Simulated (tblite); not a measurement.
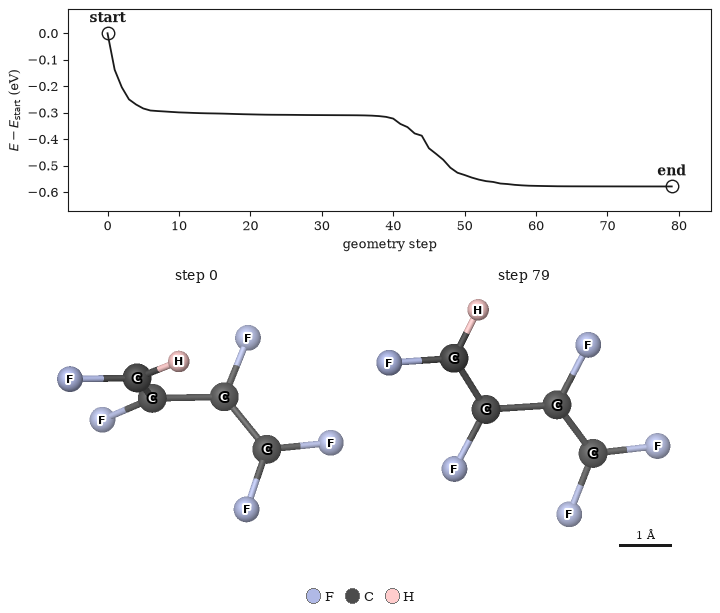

First and last geometry of a relaxation of C$_{4}$HF$_{5}$, with the history of the run. A ball-and-stick model, seen at a tilt.

These are results of GFN2-xTB geometry optimisation, gas phase in tblite 0.8.0, not measurements. 

Read the history and describe the run.

Answer. It converged. The energy falls by 0.579 eV in 79 geometry steps. An F atom moves most after the best rigid fit: 1.45 Å. Largest moves by element: F 1.45 Å, H 1.29 Å, C 0.48 Å. Among the contacts that change: C–F 1.381 → 1.326 Å, C–F 1.360 → 1.315 Å, C–F 1.367 → 1.345 Å, C–C 1.472 → 1.453 Å. Bond angles that change, for instance: F–C–H 122.5° → 114.1°, F–C–F 119.5° → 111.2°, C–C–H 117.2° → 123.4°. Among other motions, groups turn about C–C by about 90°. The run took 0.47 s on 1 thread of Intel(R) Xeon(R) Processor @ 2.70GHz, on a shared host.
